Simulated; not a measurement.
# linear Fe chain under tension and compression

Aim: how do moment and conductance of the linear Fe chain follow its length?

Method: DFT PBE, plane waves, PAW; relaxation of a chain's period, in the first sound run; inputs show where later runs differ.

## Step 1: The starting structure

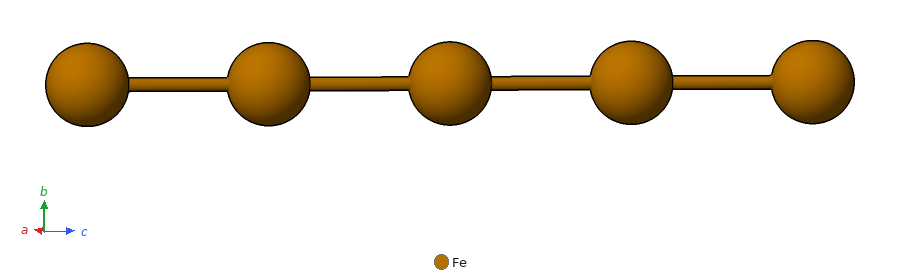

The cell as given, from the side, with the c axis across the page (iron orange). 1×1×4 cells are drawn. Some periodic images of atoms are drawn too.

The cell holds 1 atom: 1 Fe. Its edges and angles: a = 7.500 Å, b = 7.500 Å, c = 2.455 Å, α = 90.0°, β = 90.0°, γ = 90.0°. Vacuum lies along a and b. The structure's axis is c.

## Step 2: Relaxing the period

Band widths follow the bond lengths, so the chain is relaxed first. The atoms and the third cell vector are free; the box across stays fixed as vacuum. Moments are seeded so that a magnetic state can form if it lies lower. A Fermi-Dirac smearing is set since the result may be a metal. The pressure printed is a third of the stress's trace over the whole box, vacuum included; only the stress along the axis is relaxed.

File input.yaml:

```yaml
crystal:
  lattice:
    - [7.5, 0.0, 0.0]
    - [0.0, 7.5, 0.0]
    - [0.0, 0.0, 2.4552]
  atoms:
    - { symbol: Fe, position: [0.5, 0.5, 0.0], spin: 3.0 }
magnetization:
  spin_polarized: true
kpoints:
  mp_grid: { grid: [1, 1, 33] }
scf:
  occupations: { method: fermi_dirac, width: 0.05 }
hamiltonian:
  xc: pbe
relax:
  cell: { fix: [a, b, alpha, beta, gamma] }
  max_steps: 60
```

The run is started by

```console
$ dft run input.yaml --threads 4 --pin off --max-ram 8192MiB --backend cpu --events-out ev --progress --plain --runs-dir out
```

Numbers of over 12 decimals in the logs are rounded to 6 here.

The program printed:

```text
Engine: dft, aarch64-unknown-linux-gnu
Pseudopotentials: kind: paw
Pseudopotential: Fe, paw, valence charge 16, recommended cutoff 420 eV (normal), Fe.paw
Functional definition: PBE
  parameter kappa = 0.804
  parameter beta = 0.066725
  exchange = pbe_x(kappa = kappa, mu = beta*pi^2/3)
  correlation = pbe_c(beta = beta)
Crystal: 1 atoms, lattice volume = 138.105 Å³
Basis set: ecut = 420 eV, 2681 PW (Γ), exchange–correlation on 108×108×36 points (8 copies of the dense FFT grid, shifted against one another)
Bands: 14, of which v1, the nominal top of the filled ones, is band 8 counted from 1 (7 counted from 0)
Symmetry: 16 space group operations
Space group: P4/mmm (ITA 123), of the structure as read, at distance tolerance 5.2e-5 Å
Magnetic group: BNS 123.339 (UNI 999), of the structure as read, at distance tolerance 5.2e-5 Å
k-points: 17 of 33
Non-local potential: Fe, projectors of the file, l = 0: 3, l = 1: 2, l = 2: 3, l = 3: 1
PAW form: soft (Blöchl's): semilocal exchange-correlation on the pseudo side does not see the compensation charge
PAW one-centre angular grid: Fe, 590 points (default); XC on 64 Gauss nodes
Initial density: superposition of atomic densities (neutral atoms: chi_scale 0, normalization atom)
Starting moments: Σ|m| = 3 μB on 1 of 1 site
Initial wavefunctions: pseudopotential atomic-orbital guess
Functional: x = pbe(κ = 0.804, μ = 0.219515), c = pbe(β = 0.066725)
SCF iter   1: F=—  HF=-4476.457080 eV  |F-HF|=—  |Δ(HF+E_count)|=         —  Δρ=2.84e-2 (↑2.84e-2 ↓1.73e-2)  dr2=1.28e0  dr2_m=4.54e-1  M=3.444 μB ∫|m|=3.450 μB  β_m=0.30  ethr=3.10e-3  ⟨swp⟩=5.3  Hψ=2705  notcnv=0
Mixer restart at iter 1: flushing history
preconditioner: auto → LDOS  [metal: Δε(μ)=0.018 eV  Ē_g=5.760 eV  σ=0.050 eV  W_gap=0.09  n_scr=20 (ndim 8)  ℏωp=8.9 eV  f_vac=0.670  D(μ)=4.97/eV (n_scr^D=28)]
spin=Collinear: LDOS preconditioning applied to the charge; magnetization (m = ρ↑ − ρ↓) channel mixes plain (no charge-response kernel on spin).
SCF iter   2: F=—  HF=-4476.757394 eV  |F-HF|=—  |Δ(HF+E_count)|=   3.00e-1  Δρ=1.62e-2 (↑1.62e-2 ↓1.42e-2)  dr2=4.07e-1  dr2_m=2.33e-1  M=3.473 μB ∫|m|=3.481 μB  β_m=0.55  ethr=3.10e-3  ⟨swp⟩=2.6  Hψ=1076  notcnv=0  defer=6
SCF iter   3: F=—  HF=-4477.140730 eV  |F-HF|=—  |Δ(HF+E_count)|=   3.83e-1  Δρ=3.51e-3 (↑3.51e-3 ↓3.42e-3)  dr2=1.80e-2  dr2_m=9.13e-3  M=3.412 μB ∫|m|=3.432 μB  β_m=0.58  ethr=2.54e-3  ⟨swp⟩=3.1  Hψ=886  notcnv=0  defer=6
SCF iter   4: F=—  HF=-4477.184567 eV  |F-HF|=—  |Δ(HF+E_count)|=         —  Δρ=2.33e-3 (↑1.04e-3 ↓2.33e-3)  dr2=2.62e-3  dr2_m=2.05e-3  M=3.401 μB ∫|m|=3.425 μB  β_m=0.58  ethr=1.12e-4  ⟨swp⟩=3.0  Hψ=1066  notcnv=0  defer=6
Mixer restart at iter 4: flushing history
SCF iter   5: F=—  HF=-4477.191094 eV  |F-HF|=—  |Δ(HF+E_count)|=   6.53e-3  Δρ=1.54e-3 (↑4.80e-4 ↓1.54e-3)  dr2=7.45e-4  dr2_m=9.26e-4  M=3.396 μB ∫|m|=3.420 μB  β_m=0.79  ethr=1.64e-5  ⟨swp⟩=2.1  Hψ=819  notcnv=0  defer=6
SCF iter   6: F=—  HF=-4477.194586 eV  |F-HF|=—  |Δ(HF+E_count)|=   3.49e-3  Δρ=5.18e-4 (↑3.47e-4 ↓5.18e-4)  dr2=2.59e-4  dr2_m=9.40e-5  M=3.395 μB ∫|m|=3.418 μB  β_m=0.79  ethr=4.65e-6  ⟨swp⟩=2.1  Hψ=949  notcnv=0  defer=6
SCF iter   7: F=—  HF=-4477.194666 eV  |F-HF|=—  |Δ(HF+E_count)|=   8.01e-5  Δρ=3.05e-4 (↑1.60e-4 ↓3.05e-4)  dr2=9.61e-5  dr2_m=3.35e-5  M=3.395 μB ∫|m|=3.418 μB  β_m=0.90  ethr=1.62e-6  ⟨swp⟩=2.0  Hψ=911  notcnv=0  defer=6
SCF iter   8: F=—  HF=-4477.194678 eV  |F-HF|=—  |Δ(HF+E_count)|=   1.16e-5  Δρ=1.33e-4 (↑6.12e-5 ↓1.33e-4)  dr2=6.01e-6  dr2_m=9.58e-6  M=3.395 μB ∫|m|=3.418 μB  β_m=0.82  ethr=6.01e-7  ⟨swp⟩=2.0  Hψ=786  notcnv=0  defer=6
SCF iter   9: F=—  HF=-4477.194698 eV  |F-HF|=—  |Δ(HF+E_count)|=   1.97e-5  Δρ=9.26e-5 (↑1.59e-5 ↓9.26e-5)  dr2=1.94e-6  dr2_m=3.29e-6  M=3.395 μB ∫|m|=3.418 μB  β_m=0.91  ethr=3.76e-8  ⟨swp⟩=2.1  Hψ=845  notcnv=0  defer=6
SCF iter  10: F=—  HF=-4477.194706 eV  |F-HF|=—  |Δ(HF+E_count)|=   8.05e-6  Δρ=2.65e-5 (↑7.43e-6 ↓2.65e-5)  dr2=4.98e-7  dr2_m=2.01e-7  M=3.395 μB ∫|m|=3.418 μB  β_m=0.96  ethr=1.21e-8  ⟨swp⟩=2.0  Hψ=893  notcnv=0  defer=6
SCF iter  11: F=—  HF=-4477.194706 eV  |F-HF|=—  |Δ(HF+E_count)|=   5.81e-7  Δρ=3.88e-6 (↑2.05e-6 ↓3.88e-6)  dr2=7.30e-9  dr2_m=7.29e-9  M=3.395 μB ∫|m|=3.418 μB  β_m=0.97  ethr=3.11e-9  ⟨swp⟩=2.0  Hψ=770  notcnv=0  defer=6
SCF iter  12: F=-4477.194706 eV  HF=-4477.194706 eV  |F-HF|=8.02e-9  |Δ(HF+E_count)|=   2.81e-9  Δρ=1.85e-6 (↑1.79e-6 ↓1.85e-6)  dr2=9.93e-9  dr2_m=7.83e-10  M=3.395 μB ∫|m|=3.418 μB  ethr=4.57e-11  ⟨swp⟩=1.6  Hψ=1425  notcnv=0
SCF 1 converged in 12 iterations: F = -4477.194706 eV  dr2 = 9.93e-9
  greatest PAW one-centre occupation: 1.004 electrons in one spin orbital (limit 2), on the Fe atom at site 0 (counted from 0), in its partial waves of l = 1
relax step   1: F+E_penalty+E_count = -4477.19470630 eV  Δ(F+E_penalty+E_count) = +0.000e0 eV  max|allowed force component| = 0.000e0 eV/Å  Δτ_max = 0.0000 Å  P = -0.889 GPa  Ω = 138.105 Å³  fix = [a, b, alpha, beta, gamma]  reactions: a -0.180, b -0.180 GPa  (12 SCF iters, dr2 threshold 1.00e-7 eV, accepted)
Crystal: 1 atoms, lattice volume = 134.192 Å³
Basis set: ecut = 420 eV, 2615 PW (Γ), exchange–correlation on 108×108×36 points (8 copies of the dense FFT grid, shifted against one another)
Initial density: handed on by an earlier stage of this run
Starting moments: Σ|m| = 3 μB on 1 of 1 site; this step starts from the density that it was given
Initial wavefunctions: those handed on with the density
iter 1 solved again at ethr=3.14e-5 eV; its pass at ethr=3.10e-3 eV (dr2=5.02e-3 eV) is discarded
SCF iter   1: F=—  HF=-4477.242181 eV  |F-HF|=—  |Δ(HF+E_count)|=         —  Δρ=1.99e-3 (↑9.89e-4 ↓1.99e-3)  dr2=5.90e-3  dr2_m=7.88e-4  M=3.393 μB ∫|m|=3.413 μB  β_m=0.30  ethr=3.14e-5  ⟨swp⟩=2.2  Hψ=3172  notcnv=0
preconditioner: auto → LDOS  [metal: Δε(μ)=0.047 eV  Ē_g=5.840 eV  σ=0.050 eV  W_gap=0.23  n_scr=20 (ndim 8)  ℏωp=9.1 eV  f_vac=0.699  D(μ)=2.36/eV (n_scr^D=12)]
spin=Collinear: LDOS preconditioning applied to the charge; magnetization (m = ρ↑ − ρ↓) channel mixes plain (no charge-response kernel on spin).
SCF iter   2: F=—  HF=-4477.241359 eV  |F-HF|=—  |Δ(HF+E_count)|=   8.23e-4  Δρ=1.30e-3 (↑4.64e-4 ↓1.30e-3)  dr2=1.94e-3  dr2_m=4.04e-4  M=3.393 μB ∫|m|=3.412 μB  β_m=0.53  ethr=3.14e-5  ⟨swp⟩=2.0  Hψ=618  notcnv=0
SCF iter   3: F=—  HF=-4477.241576 eV  |F-HF|=—  |Δ(HF+E_count)|=   2.18e-4  Δρ=2.50e-4 (↑1.94e-4 ↓2.50e-4)  dr2=7.42e-5  dr2_m=3.32e-5  M=3.392 μB ∫|m|=3.411 μB  β_m=0.53  ethr=1.21e-5  ⟨swp⟩=2.2  Hψ=736  notcnv=0
[...]
SCF iter   3: F=—  HF=-4477.272490 eV  |F-HF|=—  |Δ(HF+E_count)|=   5.80e-3  Δρ=1.00e-3 (↑1.00e-3 ↓5.81e-4)  dr2=2.47e-4  dr2_m=6.39e-4  M=3.329 μB ∫|m|=3.346 μB  β_m=0.71  ethr=1.46e-5  ⟨swp⟩=2.2  Hψ=887  notcnv=0
SCF iter   4: F=—  HF=-4477.273074 eV  |F-HF|=—  |Δ(HF+E_count)|=   5.84e-4  Δρ=5.22e-4 (↑1.75e-4 ↓5.22e-4)  dr2=1.75e-4  dr2_m=1.14e-4  M=3.314 μB ∫|m|=3.331 μB  β_m=0.85  ethr=1.55e-6  ⟨swp⟩=2.1  Hψ=946  notcnv=0
SCF iter   5: F=—  HF=-4477.273131 eV  |F-HF|=—  |Δ(HF+E_count)|=   5.65e-5  Δρ=5.52e-5 (↑2.38e-5 ↓5.52e-5)  dr2=9.93e-7  dr2_m=1.55e-6  M=3.311 μB ∫|m|=3.328 μB  β_m=0.93  ethr=1.10e-6  ⟨swp⟩=2.8  Hψ=921  notcnv=0
SCF iter   6: F=—  HF=-4477.273135 eV  |F-HF|=—  |Δ(HF+E_count)|=   4.12e-6  Δρ=2.34e-5 (↑2.31e-5 ↓2.34e-5)  dr2=6.08e-7  dr2_m=4.07e-7  M=3.311 μB ∫|m|=3.328 μB  β_m=0.94  ethr=6.21e-9  ⟨swp⟩=2.4  Hψ=974  notcnv=0
SCF iter   7: F=—  HF=-4477.273135 eV  |F-HF|=—  |Δ(HF+E_count)|=   4.04e-7  Δρ=1.13e-5 (↑2.66e-6 ↓1.13e-5)  dr2=1.14e-7  dr2_m=3.42e-8  M=3.310 μB ∫|m|=3.328 μB  β_m=0.97  ethr=3.80e-9  ⟨swp⟩=2.9  Hψ=825  notcnv=0
SCF iter   8: F=—  HF=-4477.273135 eV  |F-HF|=—  |Δ(HF+E_count)|=   3.71e-8  Δρ=1.07e-6 (↑1.07e-6 ↓5.42e-7)  dr2=2.34e-9  dr2_m=4.10e-10  M=3.310 μB ∫|m|=3.328 μB  β_m=0.94  ethr=7.10e-10  ⟨swp⟩=3.0  Hψ=812  notcnv=0
SCF iter   9: F=-4477.273135 eV  HF=-4477.273135 eV  |F-HF|=2.91e-11  |Δ(HF+E_count)|=   1.01e-9  Δρ=6.67e-7 (↑1.54e-7 ↓6.67e-7)  dr2=1.91e-10  dr2_m=1.27e-10  M=3.310 μB ∫|m|=3.328 μB  ethr=1.46e-11  ⟨swp⟩=1.9  Hψ=1466  notcnv=0
SCF 3 converged in 9 iterations: F = -4477.273135 eV  dr2 = 1.91e-10
  greatest PAW one-centre occupation: 1.005 electrons in one spin orbital (limit 2), on the Fe atom at site 0 (counted from 0), in its partial waves of l = 1
relax step   3: F+E_penalty+E_count = -4477.27313533 eV  Δ(F+E_penalty+E_count) = -3.144e-2 eV  max|allowed force component| = 0.000e0 eV/Å  Δτ_max = 0.0000 Å  P = -0.107 GPa  Ω = 127.460 Å³  energy of the carried Pulay correction = +5.786e-4 eV  fix = [a, b, alpha, beta, gamma]  reactions: a -0.184, b -0.184 GPa  (9 SCF iters, dr2 threshold 1.00e-7 eV, accepted)
Basis set: ecut = 420 eV, 2511 PW (Γ), exchange–correlation on 108×108×32 points (8 copies of the dense FFT grid, shifted against one another)
Initial wavefunctions: pseudopotential atomic-orbital guess (no wavefunctions were taken with the density)
iter 1 solved again at ethr=1.02e-7 eV; its pass at ethr=3.10e-3 eV (dr2=1.64e-5 eV) is discarded
SCF iter   1: F=—  HF=-4477.272479 eV  |F-HF|=—  |Δ(HF+E_count)|=         —  Δρ=7.12e-5 (↑4.36e-5 ↓7.12e-5)  dr2=9.31e-6  dr2_m=4.98e-7  M=3.311 μB ∫|m|=3.329 μB  β_m=0.65  ethr=1.02e-7  ⟨swp⟩=3.1  Hψ=3971  notcnv=0
preconditioner: auto → LDOS  [metal: Δε(μ)=0.044 eV  Ē_g=6.062 eV  σ=0.050 eV  W_gap=0.21  n_scr=8 (ndim 8)  ℏωp=9.3 eV  f_vac=0.704  D(μ)=2.16/eV (n_scr^D=12)]
spin=Collinear: LDOS preconditioning applied to the charge; magnetization (m = ρ↑ − ρ↓) channel mixes plain (no charge-response kernel on spin).
SCF iter   2: F=—  HF=-4477.272480 eV  |F-HF|=—  |Δ(HF+E_count)|=   1.14e-6  Δρ=5.35e-5 (↑5.35e-5 ↓2.89e-5)  dr2=6.53e-6  dr2_m=2.31e-7  M=3.311 μB ∫|m|=3.328 μB  β_m=0.58  ethr=5.82e-8  ⟨swp⟩=2.0  Hψ=784  notcnv=0
SCF iter   3: F=—  HF=-4477.272479 eV  |F-HF|=—  |Δ(HF+E_count)|=   1.57e-6  Δρ=1.57e-5 (↑1.57e-5 ↓1.41e-5)  dr2=3.44e-7  dr2_m=1.58e-7  M=3.310 μB ∫|m|=3.328 μB  β_m=0.63  ethr=4.08e-8  ⟨swp⟩=2.0  Hψ=591  notcnv=0
SCF iter   4: F=—  HF=-4477.272479 eV  |F-HF|=—  |Δ(HF+E_count)|=   5.51e-8  Δρ=1.30e-5 (↑1.30e-5 ↓3.76e-6)  dr2=2.63e-7  dr2_m=4.36e-8  M=3.310 μB ∫|m|=3.328 μB  β_m=0.69  ethr=2.15e-9  ⟨swp⟩=2.1  Hψ=895  notcnv=0
SCF iter   5: F=—  HF=-4477.272479 eV  |F-HF|=—  |Δ(HF+E_count)|=   1.29e-8  Δρ=2.02e-6 (↑2.02e-6 ↓1.49e-6)  dr2=1.99e-9  dr2_m=2.99e-9  M=3.310 μB ∫|m|=3.328 μB  β_m=0.84  ethr=1.65e-9  ⟨swp⟩=2.0  Hψ=681  notcnv=0
SCF iter   6: F=—  HF=-4477.272479 eV  |F-HF|=—  |Δ(HF+E_count)|=   1.29e-8  Δρ=1.32e-6 (↑1.32e-6 ↓6.90e-7)  dr2=8.69e-10  dr2_m=8.61e-10  M=3.310 μB ∫|m|=3.328 μB  β_m=0.92  ethr=1.24e-11  ⟨swp⟩=2.9  Hψ=845  notcnv=0
SCF iter   7: F=—  HF=-4477.272479 eV  |F-HF|=—  |Δ(HF+E_count)|=   9.92e-9  Δρ=3.57e-7 (↑5.89e-8 ↓3.57e-7)  dr2=4.67e-11  dr2_m=4.13e-11  M=3.310 μB ∫|m|=3.328 μB  β_m=0.96  ethr=5.43e-12  ⟨swp⟩=2.6  Hψ=704  notcnv=0
SCF iter   8: F=—  HF=-4477.272479 eV  |F-HF|=—  |Δ(HF+E_count)|=  4.22e-10  Δρ=9.86e-8 (↑9.86e-8 ↓9.77e-8)  dr2=4.82e-12  dr2_m=9.09e-12  M=3.310 μB ∫|m|=3.328 μB  β_m=0.98  ethr=1.00e-12  ⟨swp⟩=2.7  Hψ=733  notcnv=0
SCF iter   9: F=-4477.272479 eV  HF=-4477.272479 eV  |F-HF|=4.00e-11  |Δ(HF+E_count)|=  9.09e-13  Δρ=2.99e-8 (↑2.31e-8 ↓2.99e-8)  dr2=1.81e-13  dr2_m=7.45e-13  M=3.310 μB ∫|m|=3.328 μB  ethr=1.00e-12  ⟨swp⟩=3.8  Hψ=1818  notcnv=0
SCF 4 converged in 9 iterations: F = -4477.272479 eV  dr2 = 1.81e-13
relax step   4: F+E_penalty+E_count = -4477.27247853 eV  Δ(F+E_penalty+E_count) = +6.568e-4 eV  max|allowed force component| = 0.000e0 eV/Å  Δτ_max = 0.0000 Å  P = -0.105 GPa  Ω = 127.460 Å³  fix = [a, b, alpha, beta, gamma]  reactions: a -0.182, b -0.182 GPa  stress off target by 5.00e-2 GPa on what of the cell is left free  SCF on the basis re-selected at this cell (its energy is not comparable with the rows above)  (9 SCF iters)
basis re-selected at this cell: Δ(F+E_penalty+E_count) = +6.568e-4 eV, ΔP = +0.002 GPa vs the last step (what re-selecting the basis moved, of the pressure what is left beyond the Pulay correction that the steps carried, after the strain that the cell walked since its last selection, with what the two solves' SCF thresholds leave and, on support functions, any second-order correction that the steps lacked; it is no measure of the basis error at this ecutwfc). The dense FFT grid was sized anew with the basis: this SCF ran on 54×54×16 points, the steps before it on 54×54×18, so part of this shift can come from that change (see relax.cell in the input reference). [rest of the remark cut]
SCF converged after 9 iterations
Magnetization: 3.3103 μB (9.6551 up, 6.3449 down)
Absolute magnetization: 3.3277 μB (∫|ρ↑−ρ↓|, with the PAW one-centre terms)
Spin contamination: 0.0208 ħ² per cell (⟨S²⟩ above its minimum at these occupations)
Per-site moments (μB) at R_I (Å): [(2.954997, 0.934704)]
Free energy (F): -4477.272479 eV
Harris-Foulkes:  -4477.272479 eV  (|F-HF|=4.00e-11)
Internal energy: -4477.254430 eV  (E = F + TS)
E sigma→0 (E₀):  -4477.263454 eV
Entropy (-TS):   -0.018048 eV (-18.048 meV/atom)
Fermi energy:    -1.857543 eV
--- Per-component energies (eV) ---
  E_band       = -539.028838
  E_kinetic    = 346.045517
  E_local      = -5727.297133  (includes V_loc(G=0)·N_el)
  E_nonlocal   = 229.297731
  E_hartree    = 2534.802610
  E_xc         = -112.884804
  E_vxc        = -144.895495  (∫ρ·V_xc dr)
  E_paw        = -1373.772042  (= ΣΔE_a)
  E_vpaw       = -311.785520  (= ΣTr[D̂ρ^β])
  E_aug_tail   = 0.000827  (compensation charges beyond the density's cutoff)
  E_ewald      = -373.447136
  E_smearing   = -0.018048  (= −TS)
  E_closure    = 0.000000  (closes the sum)
  Σ components = -4477.272479   (vs F -4477.272479, Δ=0.00e0)
--- Forces (eV/Å), atoms counted from 1 ---
  atom   1  Fe     0.00000000     0.00000000     0.00000000
  max |Σ_I F_I| component: 2.27e-28 eV/Å
--- Stress (GPa, compression-positive) ---
       -0.181882       0.000000       0.000000
        0.000000      -0.181882       0.000000
        0.000000       0.000000       0.049961
  P = ⅓ Tr σ = -0.1046 GPa (-1.046 kbar)
--- Relaxed structure (3 steps of the walk, 3 accepted, 1 SCFs on fresh bases) ---
  F+E_penalty+E_count = -4477.27247853 eV   max|allowed force component| = 0.000e0 eV/Å   (the final SCF, on the basis selected at the relaxed cell)
  cell:  # Å, volume = 127.4597 Å³
    - [7.5, 0.0, 0.0]
    - [0.0, 7.5, 0.0]
    - [0.0, 0.0, 2.265950]
  atoms:
    - { symbol: Fe, position: [0.5, 0.5, 0.0] }
```

Wall time 11 s (4 threads of Arm Neoverse V2, shared host); peak memory 0.4 GiB; 21 s of CPU time.

Step by step:

```tsv
step	energy less that of the first step (eV)	largest force component (eV/Å)	pressure (GPa)	volume (Å³)
1	0.0000	0.0000	-0.89	138.10
2	-0.0470	0.0000	-0.62	134.19
3	-0.0784	0.0000	-0.11	127.46
4*	-0.0778	0.0000	-0.10	127.46
```

Relaxation steps marked * repeat the geometry before them on a plane-wave basis chosen anew for their cell, so energy and pressure can jump there.

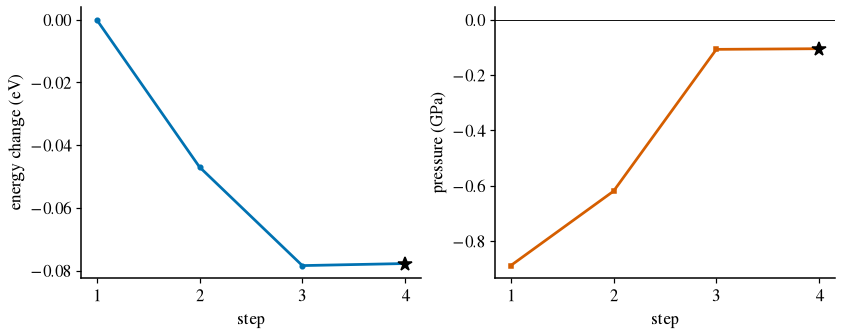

Energy and pressure along the relaxation. Stars mark steps on a basis chosen anew.

```tsv
cell as run	before	after	change
c (Å)	2.455	2.266	-7.7 %
```

The relaxed structure:

```
Fe
1.0
     7.50000    0.00000    0.00000
     0.00000    7.50000    0.00000
     0.00000    0.00000    2.26595
Fe
1
Direct
  0.50000 0.50000 0.00000
```

Numbers from this step:

| Item | Value |
| --- | --- |
| energy at zero smearing | -4477.2635 eV |
| total moment | 3.310 μB |
| absolute moment | 3.328 μB |
| cell length along the wire | 2.266 Å |

Site moment by atom:

```tsv
atom	site moment (μB)
Fe1	2.95
```

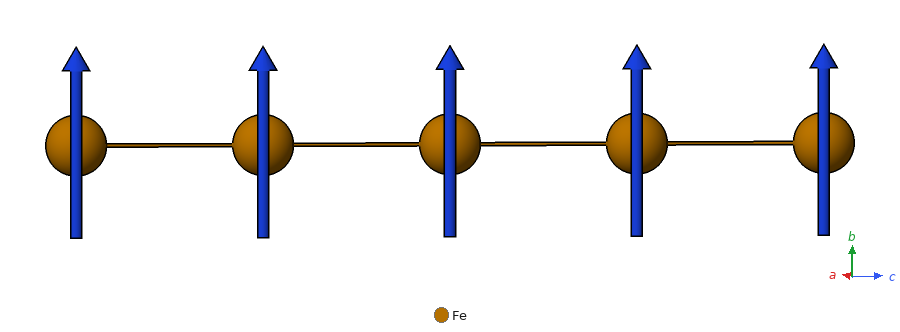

Site moment as arrows, the longest 2.95 μB. Up and down stand for the sign. Arrows give size and sign along the axis of quantisation, drawn up and down the page. 1×1×4 cells are drawn. Some periodic images of atoms are drawn too.

The cell's length comes to 2.266 Å with an absolute moment of 3.33 μB a cell.

[end of part 1 of 3]

[Logs are printed without paths, hosts, clocks, repeated set-up lines and the standing remarks that a program may print on its own settings, such as how far it seeks lower states.]

[Hosts, paths, dates, database ids (printed as entryN), source tags and the programs' standing remarks are cut or masked in the printed files.]
